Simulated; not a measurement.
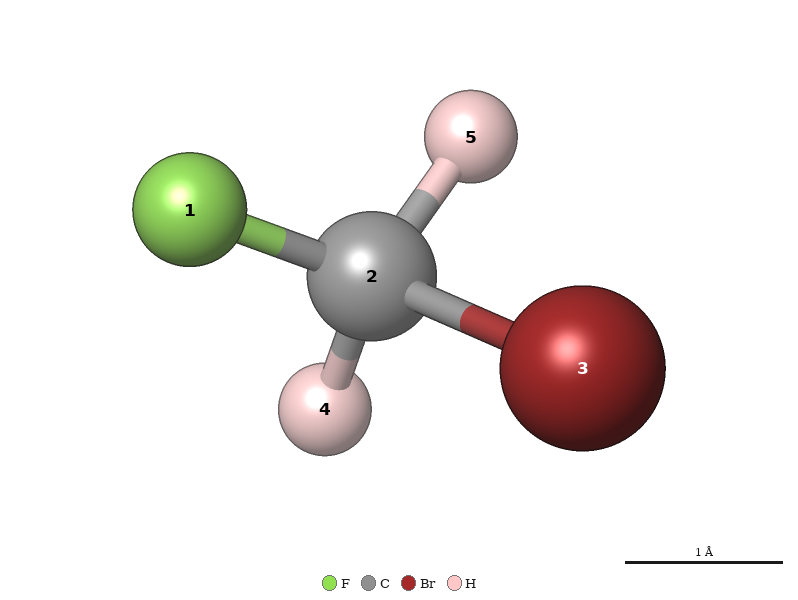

The picture comes from a calculation with the program.

Orthographic view. Distant atoms are faded towards the background colour. Geometry: atoms displaced at random (about 0.12 Å) from a stationary point of PBE0-D4.

Write a Z-matrix (Å, degrees) in the order of the atom numbers, with these reference atoms: 2 to 1; 3 to 2, 1; 4 to 2, 1, 3; 5 to 2, 4, 1.

```
F  
C    1   1.378
Br   2   1.952   1   113.1
H    2   1.239   1   107.8   3   127.2
H    2   1.243   4   107.1   1  -123.6
```

The PBE-D4/def2-TZVPP run behind this (5 atoms in its input) took 1.4 s on 2 threads (processor not recorded). The program was a development build.
